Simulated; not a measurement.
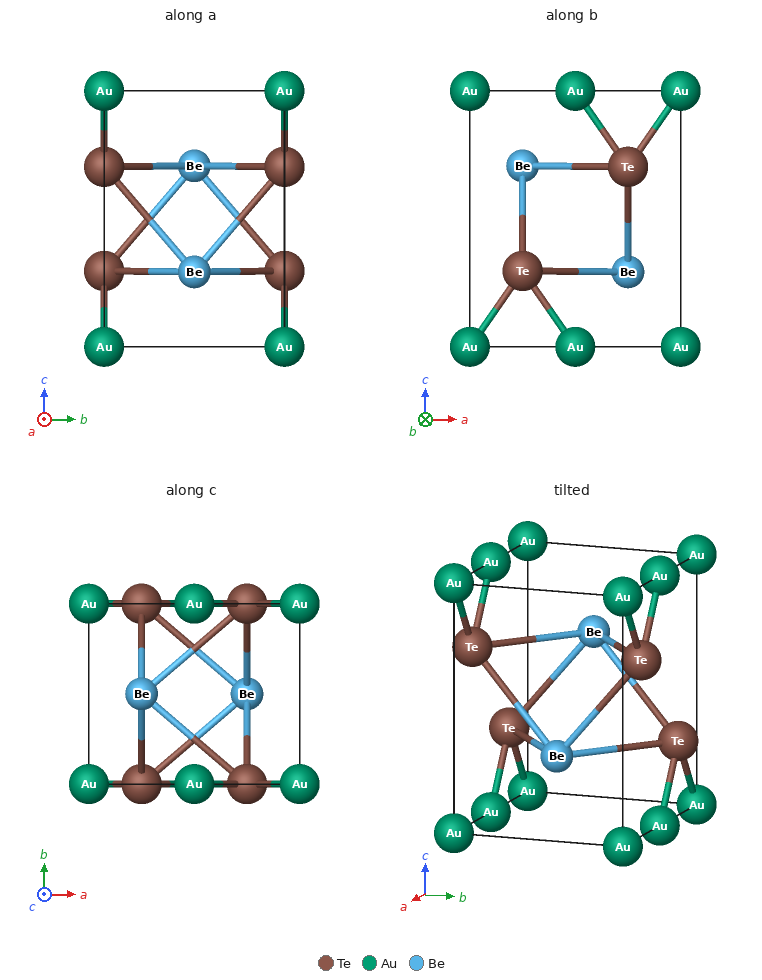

Structure drawing (ball-and-stick), viewed along the a axis, along the b axis, along the c axis and slightly off an axis. One conventional unit cell is framed, with atoms on its boundary repeated.

Lattice parameters: a = 5.144 Å, b = 4.400 Å, c = 6.244 Å, α = 90.00°, β = 90.00°, γ = 90.00°. Put a along x and b in the xy plane.

Q: Give the structure in the form of a POSCAR file, with free fractional coordinates to two decimals.

A:
```
Te Au Be
1.0
     5.144    0.000    0.000
     0.000    4.400    0.000
     0.000    0.000    6.244
Te Au Be
2 2 2
Direct
  0.25 0.00 0.30
  0.75 0.00 0.70
  0.00 0.00 0.00
  0.50 0.00 0.00
  0.25 0.50 0.71
  0.75 0.50 0.29
```

Shown is a generated cell, made by putting these elements into a known structure type (the compound may or may not exist in this form), as it stood before any relaxation. A calculation with the program used it as input.

At this level of theory the cell isn't at rest (compressed, at 25 GPa and forces up to 13.3 eV/Å), so its distances can differ from those at equilibrium, the more so the softer the solid.

The run behind this (6 atoms in its input) took 88 s on one thread (processor not recorded). The program was a development build.
